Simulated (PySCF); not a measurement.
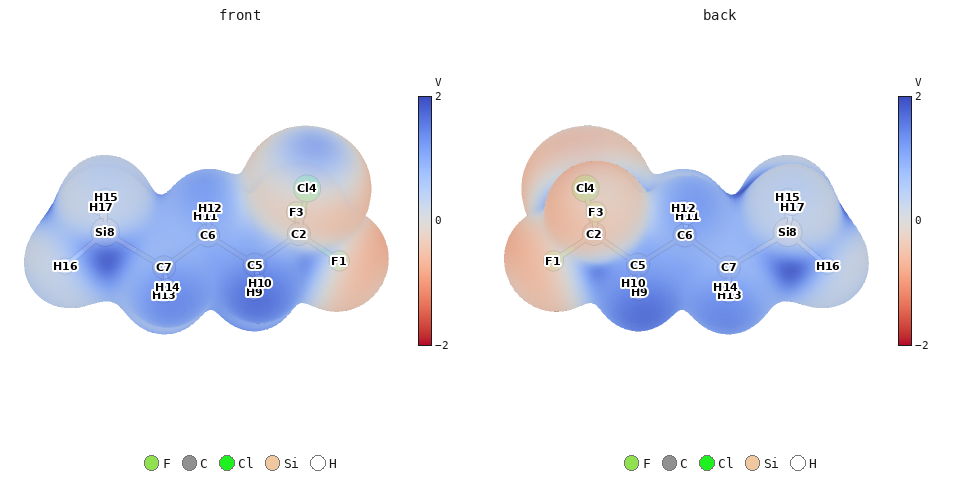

*C4H9ClF2Si (SMILES FC(F)(Cl)CCC[SiH3]). The electrostatic potential painted on the density surface at 0.004 e/bohr³, seen from the front and from behind; red is negative and blue positive.*

Geometry: GFN2-xTB.

Theory: PySCF, PBE0/def2-SVPD, SCF density, gas phase.

Input

```
{"job": {"kind": "uv", "xc": "PBE0", "basis": "def2-SVPD", "nstates": 8, "ntriplets": 3}, "charge": 0, "multiplicity": 1}
F     -3.705441    -0.464801     0.278054
C     -2.550383     0.109885     0.673929
F     -2.442168    -0.172649     1.986511
Cl    -2.744836     1.879949     0.509286
C     -1.373022    -0.422858    -0.114832
C     -0.043376     0.168139     0.356869
C      1.133952    -0.433220    -0.401253
Si     2.811720     0.269977     0.165837
H     -1.369696    -1.508720     0.015630
H     -1.544817    -0.201042    -1.169415
H      0.069817    -0.023030     1.425751
H     -0.061289     1.249207     0.211234
H      1.126066    -1.516705    -0.269867
H      0.999484    -0.252648    -1.469202
H      2.827259     1.715465    -0.063835
H      3.871072    -0.375467    -0.610015
H      2.988661    -0.009452     1.591478
```

Command:

```sh
OMP_NUM_THREADS=1 python probes_run.py task.json out
```

### Which sites attract a positive test charge, and which a negative one?

A positive charge is drawn to the negative regions and a negative charge to the positive ones. The most negative region (about −0.6 V, or −14 kcal/mol for a unit charge) lies over F1 and F3, the most positive (about +1.8 V, or +42 kcal/mol for a unit charge) over Si8. Cl4 shows a σ-hole: about +1.0 V, or +23 kcal/mol for a unit charge at the tip opposite its bond, against about −0.2 V on its flanks.

Timing: the TDDFT PBE0/def2-SVPD run behind this (17 atoms in its input) needed 2.1 min of wall time on one thread of Arm Neoverse N1, with a peak memory of 1 GiB. The host was shared with other jobs, which can slow a run.
